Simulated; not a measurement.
Consider Na(110).

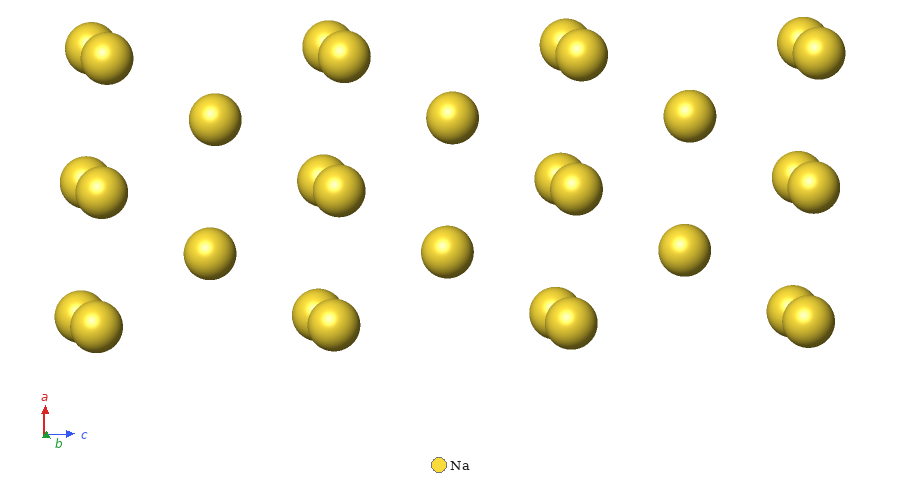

The structure (sodium yellow). 2×1×1 cells are drawn. Some periodic images of atoms are drawn too.

The cell holds 7 atoms: 7 Na. Its edges and angles: a = 3.663 Å, b = 3.663 Å, c = 35.946 Å, α = 90.0°, β = 90.0°, γ = 70.5°. Vacuum lies along c.

```
Na
1.0
     2.99106   -2.11500    0.00000
     2.99106    2.11500    0.00000
     0.00000    0.00000   35.94637
Na
7
Direct
  0.00000 0.00000 0.25037
  0.50000 0.50000 0.33358
  0.00000 0.00000 0.41679
  0.50000 0.50000 0.50000
  0.00000 0.00000 0.58321
  0.50000 0.50000 0.66642
  0.00000 0.00000 0.74963
```

Level of theory: plane-wave DFT, PBE, built-in PAW. Run with metal Na, face 110, setting PBE, built-in PAW (420 eV).

Running mean over 2.991 Å of the planar mean; the ramp of the sawtooth is left out.

**Question.** Give the electron's electrostatic potential energy less the Fermi level against z at this level of theory.

In the vacuum the potential turns flat, and its height over the Fermi level, 2.83 eV, is the work function of the face beside that plateau.

Table of electron's electrostatic potential energy less the Fermi level by z:

| z (Å) | electron's electrostatic potential energy less the Fermi level (eV) |
| --- | --- |
| 5.0 | 2.81 |
| 7.5 | 0.715 |
| 10.0 | -0.898 |
| 12.5 | -0.855 |
| 15.0 | -0.845 |
| 17.5 | -0.849 |
| 20.0 | -0.846 |
| 22.5 | -0.844 |
| 25.0 | -0.861 |
| 27.5 | -0.859 |
| 30.0 | 2.67 |
| 32.5 | 2.83 |

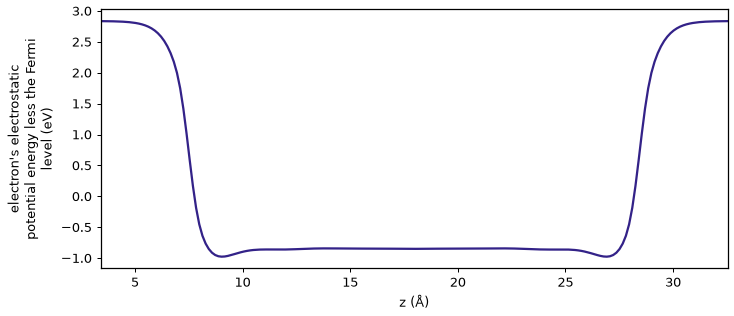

Electron's electrostatic potential energy less the Fermi level, plotted against z.

Wall times in the study that this comes from, which may hold more runs than are used here (Na, 7 atoms, k-mesh 12×12×1), all on 2 threads of Arm Neoverse V2, shared host:

| run | level | cutoff | wall time |
| --- | --- | --- | --- |
| SCF | PBE | 420 eV | 36 s |
| SCF | LDA | 420 eV | 34 s |
| SCF | PBEsol | 420 eV | 32 s |
| SCF | RPBE | 420 eV | 35 s |
| SCF | r2SCAN | 500 eV | 97 s |
| SCF | PBE | 1440 eV | 4.1 min |
| SCF | PBE | 1197.3 eV | 2.4 min |
| SCF | LDA | 1197.3 eV | 2.4 min |
| relaxation of atoms | PBE | 420 eV | 89 s |
| SCF (altered settings) | PBE | 420 eV | 76 s |

[Logs are printed without paths, hosts, clocks, repeated set-up lines and the standing remarks that a program may print on its own settings, such as how far it seeks lower states.]

[Hosts, paths, dates, database ids (printed as entryN), source tags and the programs' standing remarks are cut or masked in the printed files.]

[Maps of the electrostatic potential energy from the program leave out the sawtooth potential of an applied field or a dipole correction, so their vacuum need not be flat; planar profiles and work functions include it.]
